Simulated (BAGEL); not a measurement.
# CH4F2NSi (SMILES [CH2][Si](N)(F)F): UHF/STO-3G (density fitting with qzvpp-jkfit)

What is the vertical ionisation energy of CH4F2NSi at UHF/STO-3G (density fitting with qzvpp-jkfit)? 

The calculation is run with BAGEL 1.2.2.

### 1 The structure to begin with

The species is CH4F2NSi (9 atoms), meant as a doublet with charge 0. As SMILES, `[CH2][Si](N)(F)F`. The shape is that of a PBE0-D4/def2-TZVP optimisation. This is one conformer, not always the lowest.

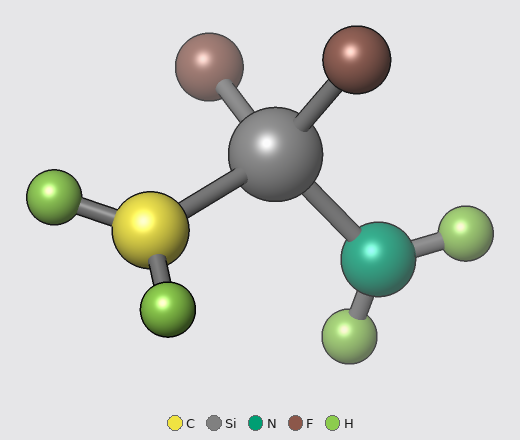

Viewed from a chosen angle; carbon yellow, silicon grey, nitrogen teal, fluorine brown, hydrogen green.

### 2 A single-point energy at UHF/STO-3G (density fitting with qzvpp-jkfit)

The input, input.json:

```json
{ "bagel" : [

{
  "title" : "molecule",
  "basis" : "sto-3g",
  "df_basis" : "qzvpp-jkfit",
  "angstrom" : true,
  "geometry" : [
    { "atom" : "C", "xyz" : [      -0.763100,       1.160900,      -0.667300 ] },
    { "atom" : "Si", "xyz" : [       0.513100,      -0.062600,      -0.222300 ] },
    { "atom" : "N", "xyz" : [       0.040900,      -1.027100,       1.079700 ] },
    { "atom" : "F", "xyz" : [       0.867500,      -0.865400,      -1.552600 ] },
    { "atom" : "F", "xyz" : [       1.891100,       0.605000,       0.209000 ] },
    { "atom" : "H", "xyz" : [      -1.341000,       1.694200,       0.079700 ] },
    { "atom" : "H", "xyz" : [      -0.975600,       1.430100,      -1.696400 ] },
    { "atom" : "H", "xyz" : [      -0.863600,      -1.465700,       1.112900 ] },
    { "atom" : "H", "xyz" : [       0.719500,      -1.515700,       1.640200 ] }
  ]
},

{
  "title" : "uhf",
  "nopen" : 1
},

{
  "title" : "print",
  "file" : "orbitals.molden",
  "orbitals" : true
}

]}
```

The run is started by

```sh
$ BAGEL_NUM_THREADS=1 BAGEL input.json > input.out
```

The log of the run:

```text
* using 1 threads per process

  ===============================================================
  ===============================================================

  *** Geometry ***

  { "atom" : "C", "xyz" : [     -1.442050,      2.193783,     -1.261014 ] },
  { "atom" : "Si", "xyz" : [      0.969618,     -0.118297,     -0.420086 ] },
  { "atom" : "N", "xyz" : [      0.077290,     -1.940938,      2.040337 ] },
  { "atom" : "F", "xyz" : [      1.639337,     -1.635369,     -2.933989 ] },
  { "atom" : "F", "xyz" : [      3.573661,      1.143284,      0.394953 ] },
  { "atom" : "H", "xyz" : [     -2.534123,      3.201574,      0.150611 ] },
  { "atom" : "H", "xyz" : [     -1.843617,      2.702497,     -3.205731 ] },
  { "atom" : "H", "xyz" : [     -1.631967,     -2.769772,      2.103076 ] },
  { "atom" : "H", "xyz" : [      1.359658,     -2.864258,      3.099529 ] },

  Number of auxiliary basis functions:      506

  Since a DF basis is specified, we compute 2- and 3-index integrals:
    o Being stored without compression. Storage requirement is 0.004 GB

  Number of basis functions:       33
  Number of electrons      :       49

    * METHOD: MOLECULE                             0.20

  *** Open-shell HF ***

  === Nuclear Repulsion ===
   250.6697114422

      * DIIS with orbital gradients will be used.

  === UHF iteration (sto-3g) ===
      0       -575.07623880          0.02841029           0.05
      1       -575.17339329          0.00508168           0.05
      2       -575.17789986          0.00141316           0.05
      3       -575.17863257          0.00045531           0.05
      4       -575.17883555          0.00006454           0.05
      5       -575.17887280          0.00001879           0.05
      6       -575.17888454          0.00000897           0.05
      7       -575.17888841          0.00000497           0.05
      8       -575.17888990          0.00000057           0.05
      9       -575.17888990          0.00000018           0.05
     10       -575.17888990          0.00000006           0.05
     11       -575.17888990          0.00000002           0.05
     12       -575.17888990          0.00000001           0.05
    * SCF iteration converged.

    * S^2 (UHF) is 0.7652

    * Permanent dipole moment:
           (    0.524755,     0.211316,    -0.206841) a.u.

    * METHOD: UHF                                  0.72

    * METHOD: PRINT                                0.00

  ===============================================================
```

Wall time 1.1 s (1 thread of Arm Neoverse V1, shared host).

### 3 The singlet cation

The input, input.json:

```json
{ "bagel": [

{
  "title": "molecule",
  "basis": "sto-3g",
  "df_basis": "qzvpp-jkfit",
  "angstrom": true,
  "geometry": [
    { "atom": "C", "xyz": [   -0.763100,    1.160900,   -0.667300 ] },
    { "atom": "Si", "xyz": [    0.513100,   -0.062600,   -0.222300 ] },
    { "atom": "N", "xyz": [    0.040900,   -1.027100,    1.079700 ] },
    { "atom": "F", "xyz": [    0.867500,   -0.865400,   -1.552600 ] },
    { "atom": "F", "xyz": [    1.891100,    0.605000,    0.209000 ] },
    { "atom": "H", "xyz": [   -1.341000,    1.694200,    0.079700 ] },
    { "atom": "H", "xyz": [   -0.975600,    1.430100,   -1.696400 ] },
    { "atom": "H", "xyz": [   -0.863600,   -1.465700,    1.112900 ] },
    { "atom": "H", "xyz": [    0.719500,   -1.515700,    1.640200 ] }
  ]
},
{
  "title": "hf",
  "charge": 1
},
{
  "title": "print",
  "file": "orbitals.molden",
  "orbitals": true
}

]}
```

The run is started by

```sh
$ BAGEL_NUM_THREADS=1 BAGEL input.json > input.out
```

The log of the run:

```text
* using 1 threads per process

  ===============================================================
  ===============================================================

  *** Geometry ***

  { "atom" : "C", "xyz" : [     -1.442050,      2.193783,     -1.261014 ] },
  { "atom" : "Si", "xyz" : [      0.969618,     -0.118297,     -0.420086 ] },
  { "atom" : "N", "xyz" : [      0.077290,     -1.940938,      2.040337 ] },
  { "atom" : "F", "xyz" : [      1.639337,     -1.635369,     -2.933989 ] },
  { "atom" : "F", "xyz" : [      3.573661,      1.143284,      0.394953 ] },
  { "atom" : "H", "xyz" : [     -2.534123,      3.201574,      0.150611 ] },
  { "atom" : "H", "xyz" : [     -1.843617,      2.702497,     -3.205731 ] },
  { "atom" : "H", "xyz" : [     -1.631967,     -2.769772,      2.103076 ] },
  { "atom" : "H", "xyz" : [      1.359658,     -2.864258,      3.099529 ] },

  Number of auxiliary basis functions:      506

  Since a DF basis is specified, we compute 2- and 3-index integrals:
    o Being stored without compression. Storage requirement is 0.004 GB

  Number of basis functions:       33
  Number of electrons      :       49

    * METHOD: MOLECULE                             0.20

  *** RHF ***

  === Nuclear Repulsion ===
   250.6697114422

      * DIIS with orbital gradients will be used.

  === RHF iteration (sto-3g) ===
      0       -574.69523851          0.02053177           0.02
      1       -574.87883467          0.00549344           0.02
      2       -574.89160335          0.00123181           0.02
      3       -574.89292768          0.00027020           0.02
      4       -574.89300360          0.00008015           0.02
      5       -574.89301193          0.00002710           0.02
      6       -574.89301305          0.00001104           0.02
      7       -574.89301326          0.00000368           0.02
      8       -574.89301328          0.00000183           0.02
      9       -574.89301328          0.00000084           0.02
     10       -574.89301328          0.00000032           0.02
     11       -574.89301328          0.00000010           0.02
     12       -574.89301328          0.00000003           0.02
     13       -574.89301328          0.00000001           0.02
     14       -574.89301328          0.00000000           0.02
    * SCF iteration converged.

    * Permanent dipole moment:
           (    2.435378,    -1.598710,     0.355365) a.u.

    * METHOD: HF                                   0.44

    * METHOD: PRINT                                0.00

  ===============================================================
```

Wall time 0.76 s (1 thread of Arm Neoverse V1, shared host).

### 4 What came out

Level: UHF/STO-3G (density fitting with qzvpp-jkfit).

```
                                          quantity          value
                    doublet CH4F2NSi: total energy  -575.17889 Eh
                   doublet CH4F2NSi: dipole moment         1.53 D
                            doublet CH4F2NSi: ⟨S²⟩          0.765
                      singlet cation: total energy  -574.89301 Eh
                       singlet cation: HOMO energy      -14.28 eV
                       singlet cation: LUMO energy       -5.79 eV
                     singlet cation: HOMO–LUMO gap        8.49 eV
vertical ionisation energy (to the singlet cation)       7.779 eV
```

The vertical ionisation energy comes to 7.78 eV (179 kcal/mol). Only the singlet of the ionised species was computed; a triplet could lie lower. In a minimal basis such a difference can be off by several eV, whatever the method.
